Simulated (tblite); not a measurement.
## Run report: C₇H₁₇AlN₂, frequency calculation

- system: C₇H₁₇AlN₂
- method: GFN2-xTB harmonic vibrations, gas phase (tblite 0.8.0)

It belongs to a series of runs on one base structure; here: H on C replaced by CH=NMe.

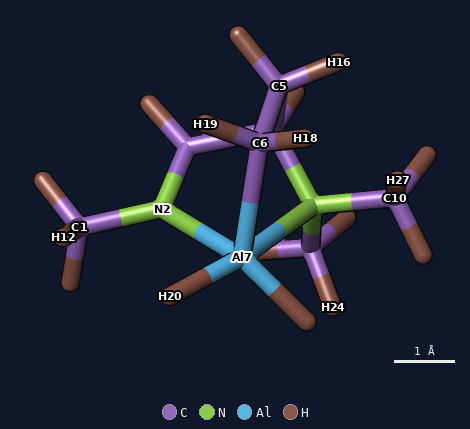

*The structure as given in the input (stick view, seen at a tilt; atoms are numbered from 1 in the order of the input). Sticks mark near contacts.*

Bond lengths as drawn: Al–C 2.07 Å, Al–H 1.56 to 1.57 Å, Al–N 2.13 to 2.27 Å, C–C 1.48 to 1.56 Å, C–H 1.09 to 1.10 Å and C–N 1.26 to 1.45 Å.

Input file
```
{"job": {"kind": "ir", "xc": "GFN2-xTB", "basis": "xTB"}, "charge": 0, "multiplicity": 1}
C      2.850124    -0.135005    -1.191850
N      1.525035    -0.168866    -0.665967
C      1.303152    -0.339154     0.565377
C     -0.099079    -0.222544     1.019455
C     -0.308650     1.301287     1.256109
C     -0.272436     2.027124    -0.090508
Al    -0.114349     0.719157    -1.688623
N     -0.940935    -0.660946    -0.081574
C     -0.801160    -2.090858    -0.306892
C     -2.347499    -0.358566     0.126984
H      3.617509    -0.197461    -0.414094
H      2.951053     0.789800    -1.761014
H      2.966419    -0.958477    -1.898106
H      2.101321    -0.468314     1.301205
H     -0.284020    -0.787010     1.948563
H     -1.263149     1.432176     1.767330
H      0.470886     1.644209     1.942046
H     -1.132573     2.705565    -0.154941
H      0.594879     2.701178    -0.114600
H      0.899284     1.253353    -2.754774
H     -1.307956     0.060930    -2.455681
H     -1.230822    -2.672153     0.518905
H      0.247336    -2.359469    -0.416895
H     -1.314085    -2.347344    -1.232191
H     -2.700864    -0.721912     1.099056
H     -2.923534    -0.833625    -0.663646
H     -2.505783     0.713348     0.046106
```

The first line tells a small driver script what to run in tblite; the rest is the geometry in Å.

Hardware: 1 CPU thread, shared host.

Run as:
```bash
OMP_NUM_THREADS=1 python <driver script> task.json out
```

What the program printed
```
mode    cm-1     km/mol
  1     102.9      3.30
  2     121.9      2.19
  3     126.1      1.00
  4     142.0      0.96
  5     179.4      0.64
  6     188.1      1.44
  7     207.6      0.23
  8     224.7      1.34
  9     242.2      0.95
 10     279.5      5.08
 11     293.0      5.85
 12     330.1     34.12
 13     353.1      1.68
 14     379.6      1.90
 15     412.7     10.15
 16     420.8     23.97
 17     468.3     12.53
 18     494.2     24.23
 19     500.6     27.78
 20     577.2     76.79
 21     641.3    253.57
 22     693.0    320.87
 23     728.2     63.33
 24     848.9     51.97
 25     871.3     29.07
 26     891.8     56.29
 27     929.8    321.78
 28     958.2     31.28
 29     997.9     15.51
 30    1023.5     20.96
 31    1040.0     38.74
 32    1046.6      7.71
 33    1076.1      7.40
 34    1081.5     17.86
 35    1083.6     13.70
 36    1130.8      3.46
 37    1136.3     19.81
 38    1165.7     19.81
 39    1186.3      0.85
 40    1205.0      8.50
 41    1217.6      7.11
 42    1241.6      7.55
 43    1260.5      1.28
 44    1283.4      8.94
 45    1317.2     11.90
 46    1336.8      3.69
 47    1382.8      4.60
 48    1400.2      2.06
 49    1421.8      5.31
 50    1430.5      7.63
 51    1458.0      2.94
 52    1461.5     17.38
 53    1474.4      9.03
 54    1482.3      4.93
 55    1490.0      3.41
 56    1498.7      8.64
 57    1515.0      2.29
 58    1646.3    617.97
 59    1703.6    363.45
 60    1711.3     54.39
 61    2822.4     73.89
 62    2876.3     58.85
 63    2904.9     37.99
 64    2909.5     28.18
 65    2911.8     80.08
 66    2917.7     96.16
 67    2943.7     20.41
 68    2945.5    119.99
 69    2978.9     57.74
 70    2983.9      7.18
 71    3002.1      4.62
 72    3019.8      9.70
 73    3031.9     22.52
 74    3035.0     16.08
 75    3046.3     10.10
```

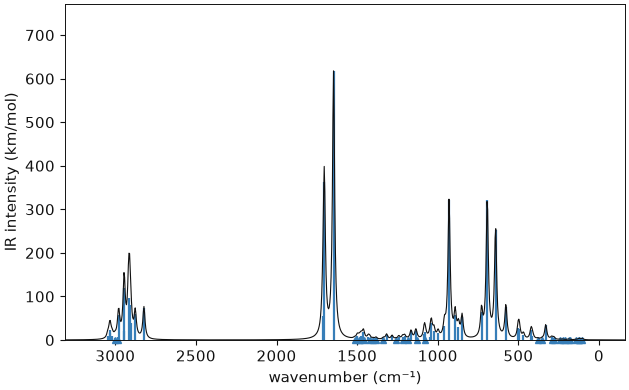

*Harmonic infrared spectrum, unscaled: sticks (degenerate modes added up, dark ones marked on the axis) with a Lorentzian envelope of 16 cm⁻¹ full width, scaled to the tallest stick.*

75 modes from 103 to 3046 cm⁻¹, none imaginary. The strongest line is at 1646 cm⁻¹ (618 km/mol).

Summary

- outcome: converged
- total energy: −832.1760 eV
- zero-point energy: 141.3030 kcal/mol
- wall time: 2.8 s
- peak memory: 0.19 GiB

Hardware: one thread of Arm Neoverse N1. The machine was shared with other jobs.
